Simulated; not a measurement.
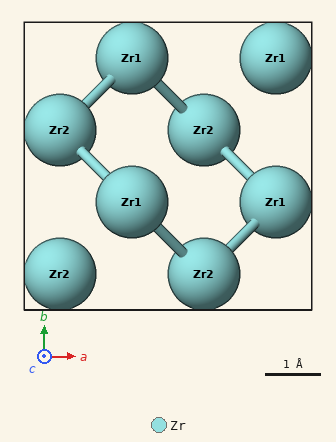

**Figure 1.** The structure as given in the input (ball-and-stick view of the cell 4 times as large as that of the calculation, set on its symmetry axes, along the c axis; atoms are numbered from 1 in the order of the input). An atom can appear more than once, as a periodic image. Near neighbours in the periodic cell (some may lie outside the picture): Zr has 4 Zr at 2.30 Å.

## Run report: Zr, single-point calculation

- system: Zr (Fd-3m, 2 atoms in the cell)
- method: DFT, LDA, plane waves, PAW, no spin polarisation

Figures and captions count atoms from 1; the log counts them from 0 in places.

The input:
```yaml
crystal:
  lattice:
    - [0.0, 2.6601526948, 2.6601526948]
    - [2.6601526948, 0.0, 2.6601526948]
    - [2.6601526948, 2.6601526948, 0.0]
  atoms:
    - { symbol: Zr, position: [-0.125, -0.125, -0.125] }
    - { symbol: Zr, position: [0.125, 0.125, 0.125] }
kpoints:
  mp_grid: { grid: [6, 6, 6] }
scf:
  occupations: { method: tetrahedron_uncorrected }
hamiltonian:
  xc: lda
  pseudopotentials: { kind: paw }
output:
  forces: true
  stress: true
  eigenvalues: true
  populations: true
  write_density: true
  write_potential: true
  elf: true
  volumetric_format: npy
basis:
  ecutwfc: "18.4 Ry"
```

Hardware: 1 thread of Arm Neoverse V2, 112 GiB of memory available, shared host.

Launch command:
```bash
dft run input.yaml --threads 1 --pin off --max-ram 2048MiB --backend cpu --events-out ev --progress --plain --runs-dir out
```

Output:
```
Warning: basis.ecutwfc = 250.34475346308957 eV is below the records' recommended 420 eV, and the density's cutoff is lower with it unless basis.ecutrho_ratio is high enough to keep the records' density cutoff: compare with a run at a higher cutoff
Engine: dft, aarch64-unknown-linux-gnu
Pseudopotentials: kind: paw
Pseudopotential: Zr, paw, valence charge 12, recommended cutoff 420 eV (normal), Zr.paw
Functional definition: SPW92
  exchange = slater_x
  correlation = pw_c
Crystal: 2 atoms, lattice volume = 37.649 Å³
Basis set: ecut = 250.34475346308957 eV, 331 PW (Γ)
Bands: 16, of which v1, the nominal top of the filled ones, is band 12 counted from 1 (11 counted from 0)
Symmetry: 48 space group operations
Space group: Fd-3m (ITA 227), of the structure as read, at distance tolerance 3.4e-5 Å
k-points: 16 of 216
Non-local potential: Zr, projectors of the file, l = 0: 3, l = 1: 2, l = 2: 2, l = 3: 2
PAW form: soft (Blöchl's): semilocal exchange-correlation on the pseudo side does not see the compensation charge
PAW frozen core: Zr, regenerated for the run's functional, and the local potential with it (the file was generated under x = pbe(κ = 0.804, μ = 0.2195149727645171), c = pbe(β = 0.06672455060314922))
PAW one-centre angular grid: Zr, 590 points (default); XC on 64 Gauss nodes
Initial density: superposition of atomic densities (neutral atoms: chi_scale 0, normalization atom), corrected by the library's trained network
Initial wavefunctions: pseudopotential atomic-orbital guess
Functional: x = slater, c = lda
SCF iter   1: F=—  HF=-8148.101803 eV  |F-HF|=—  |Δ(HF+E_count)|=         —  Δρ=1.20e-2  dr2=1.57e-2  ethr=1.77e-3  ⟨swp⟩=4.2  Hψ=1064  notcnv=0
preconditioner: auto → Kerker (q_TF=auto, 2.531 Å⁻¹)  [metal: no gap  n_scr=14 (ndim 8)  ℏωp=17.1 eV  f_vac=0.000]
SCF iter   2: F=—  HF=-8148.100537 eV  |F-HF|=—  |Δ(HF+E_count)|=   1.27e-3  Δρ=6.36e-3  dr2=4.68e-3  ethr=6.55e-5  ⟨swp⟩=2.0  Hψ=426  notcnv=0
SCF iter   3: F=—  HF=-8148.099708 eV  |F-HF|=—  |Δ(HF+E_count)|=   8.29e-4  Δρ=4.67e-4  dr2=7.20e-5  ethr=1.95e-5  ⟨swp⟩=3.0  Hψ=499  notcnv=0
SCF iter   4: F=—  HF=-8148.099717 eV  |F-HF|=—  |Δ(HF+E_count)|=   9.31e-6  Δρ=7.43e-5  dr2=1.15e-6  ethr=3.00e-7  ⟨swp⟩=2.0  Hψ=384  notcnv=0
iter 5 did not close the SCF: its close was put off for the readings that it lacked (scf_convergence_deferred on its scf_iter line)
SCF iter   5: F=-8148.099718 eV  HF=-8148.099718 eV  |F-HF|=2.90e-8  |Δ(HF+E_count)|=   5.93e-7  Δρ=2.03e-5  dr2=8.76e-8  ethr=4.81e-9  ⟨swp⟩=2.1  Hψ=348  notcnv=0
SCF iter   6: F=-8148.099718 eV  HF=-8148.099718 eV  |F-HF|=6.09e-11  |Δ(HF+E_count)|=   3.22e-8  Δρ=2.32e-6  dr2=1.60e-9  ethr=3.65e-10  ⟨swp⟩=5.4  Hψ=1439  notcnv=0
SCF 1 converged in 6 iterations: F = -8148.099718 eV  dr2 = 1.60e-9
  greatest PAW one-centre occupation: 1.008 electrons in one spin orbital (limit 2), on the Zr atom at site 1 (counted from 0), in its partial waves of l = 0
```

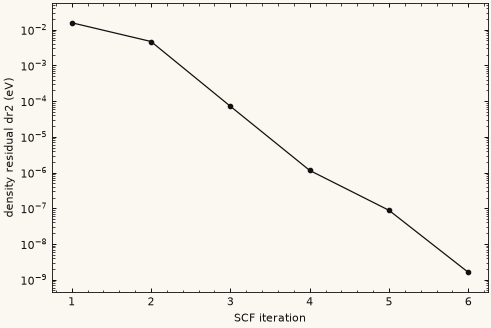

**Figure 2.** Convergence of the self-consistent field: density residual dr2 against the SCF iteration. The residual falls at every step.

```
SCF converged after 6 iterations
Free energy (F): -8148.099718 eV
Harris-Foulkes:  -8148.099718 eV  (|F-HF|=6.09e-11)
Internal energy: -8148.089218 eV  (E = F + TS)
E sigma→0 (E₀):  -8148.099718 eV
Entropy (-TS):   -0.010500 eV (-5.250 meV/atom)
Fermi energy:    17.187056 eV
--- Per-component energies (eV) ---
  E_band       = -122.058016
  E_kinetic    = 696.562253
  E_local      = -1353.111045  (includes V_loc(G=0)·N_el)
  E_nonlocal   = 178.670529
  E_hartree    = 459.448835
  E_xc         = -327.894410
  E_vxc        = -390.653433  (∫ρ·V_xc dr)
  E_paw        = -5703.042583  (= ΣΔE_a)
  E_vpaw       = -172.423889  (= ΣTr[D̂ρ^β])
  E_aug_tail   = 0.000361  (compensation charges beyond the density's cutoff)
  E_ewald      = -2099.463960
  E_core_change = 0.740802  (= ΣΔE_core)
  E_smearing   = -0.010500  (= −TS)
  E_closure    = 0.000000  (closes the sum)
  Σ components = -8148.099718   (vs F -8148.099718, Δ=0.00e0)
--- Forces (eV/Å), atoms counted from 1 ---
  atom   1  Zr     0.00000000     0.00000000    -0.00000000
  atom   2  Zr     0.00000000    -0.00000000     0.00000000
  max |Σ_I F_I| component: 1.85e-17 eV/Å
--- Stress (GPa, compression-positive) ---
       39.120255       0.000000       0.000000
        0.000000      39.120255       0.000000
       -0.000000      -0.000000      39.120255
  P = ⅓ Tr σ = 39.1203 GPa (391.203 kbar)
--- Band table (eV; the first three rows and the last of 16) ---
  k-point 0: bands = ["-32.5931", "-30.0046", "-11.1351", "-11.1351", "-11.1351", "-8.3179", "-8.3179", "-8.3179", "12.1439", "14.6530", "14.6530", "17.1427", "17.1427", "17.1427", "20.7517", "20.7517"]
  k-point 1: bands = ["-32.4814", "-30.1522", "-11.2417", "-11.2417", "-11.1395", "-8.2398", "-8.1777", "-8.1777", "12.7810", "14.4289", "14.4289", "17.0443", "17.6881", "17.6881", "19.3406", "20.5220"]
  k-point 2: bands = ["-32.2036", "-30.5042", "-11.4354", "-11.4354", "-11.1911", "-8.0369", "-7.9198", "-7.9198", "13.9205", "14.5186", "14.5186", "16.7327", "17.2330", "17.2330", "18.1509", "21.3717"]
  k-point 15: bands = ["-31.3943", "-31.3943", "-11.9467", "-11.9467", "-9.5794", "-9.5794", "-7.2588", "-7.2588", "13.0715", "13.0715", "16.6273", "16.6273", "18.9445", "18.9445", "19.6708", "19.6708"]
--- Löwdin populations: 2 sites ---
  site symbol       q [e]
     0     Zr     11.9729
     1     Zr     11.9729
  spilling = 0.002260 (of n_electrons = 24.000000)
```

File populations.tsv:
```
# site	symbol	l	j	q
# orbitals = lowdin
# n_electrons = 24.000000
# spilling = 0.002260
0	Zr	0_4S	-	1.809927
0	Zr	0_5S	-	0.548549
0	Zr	1_4P	-	5.796408
0	Zr	2_4D	-	3.817991
1	Zr	0_4S	-	1.809927
1	Zr	0_5S	-	0.548549
1	Zr	1_4P	-	5.796408
1	Zr	2_4D	-	3.817991
```

File rho_z.tsv:
```
# z_ang	rho[e/angstrom^3]
# format = dft-planar-average/11
# lattice	0.000000000	2.660152695	2.660152695
# lattice	2.660152695	0.000000000	2.660152695
# lattice	2.660152695	2.660152695	0.000000000
# sites	2
# site	40	-0.665038174	-0.665038174	-0.665038174
# site	40	0.665038174	0.665038174	0.665038174
0.000000	1.151618e0
0.188101	1.104024e0
0.376202	9.948040e-1
0.564304	8.804946e-1
0.752405	7.735403e-1
0.940506	6.482004e-1
1.128607	4.984750e-1
1.316708	3.556179e-1
1.504810	2.530652e-1
1.692911	1.990263e-1
1.881012	1.833392e-1
2.069113	1.990263e-1
2.257214	2.530652e-1
2.445316	3.556179e-1
2.633417	4.984750e-1
2.821518	6.482004e-1
3.009619	7.735403e-1
3.197720	8.804946e-1
3.385822	9.948040e-1
3.573923	1.104024e0
```

File v_z.tsv:
```
# z_ang	v_es[eV]	v_tot[eV]
# format = dft-planar-average/11
# xc	lda
# density_cutoff_ev	1001.3790138523583
# datasets	Zr=:simpson_from_first_knot:soft:shift=-1684182
# lattice	0.000000000	2.660152695	2.660152695
# lattice	2.660152695	0.000000000	2.660152695
# lattice	2.660152695	2.660152695	0.000000000
# sites	2
# site	40	-0.665038174	-0.665038174	-0.665038174
# site	40	0.665038174	0.665038174	0.665038174
0.000000	-3.110044e0	-1.786518e1
0.188101	-2.564994e0	-1.715038e1
0.376202	-1.070663e0	-1.519901e1
0.564304	1.050854e0	-1.244425e1
0.752405	3.607530e0	-9.160596e0
0.940506	6.591750e0	-5.385653e0
1.128607	9.799098e0	-1.355977e0
1.316708	1.278967e1	2.419489e0
1.504810	1.503939e1	5.325402e0
1.692911	1.630758e1	7.030862e0
1.881012	1.670905e1	7.585670e0
2.069113	1.630758e1	7.030862e0
2.257214	1.503939e1	5.325402e0
2.445316	1.278967e1	2.419489e0
2.633417	9.799098e0	-1.355977e0
2.821518	6.591750e0	-5.385653e0
3.009619	3.607530e0	-9.160596e0
3.197720	1.050854e0	-1.244425e1
3.385822	-1.070663e0	-1.519901e1
3.573923	-2.564994e0	-1.715038e1
```

Results in brief:

```csv
quantity,value
outcome,converged
space group (tolerance 0.01 Å),Fd-3m (227)
electrons treated,24
free energy,−8148.0997 eV
Fermi energy,17.187 eV
pressure,39.12 GPa
largest force (length of the vector),under 0.001 eV/Å
peak memory,0.21 GiB
```

Notes:

Settings chosen away from the usual ones: kpoints.mp_grid.grid = [6, 6, 6], basis.ecutwfc = "18.4 Ry", scf.occupations.width = null, scf.occupations.method = "tetrahedron_uncorrected". These settings are looser than, or depart from, a standard set-up, so the numbers are not reference values for this system. Warnings of the run: the cutoff is below the recommended one.

Run time: the run behind this (2 atoms in its input) took 0.48 s of wall time on one thread of Arm Neoverse V2. The machine was shared, and the program was a development build.
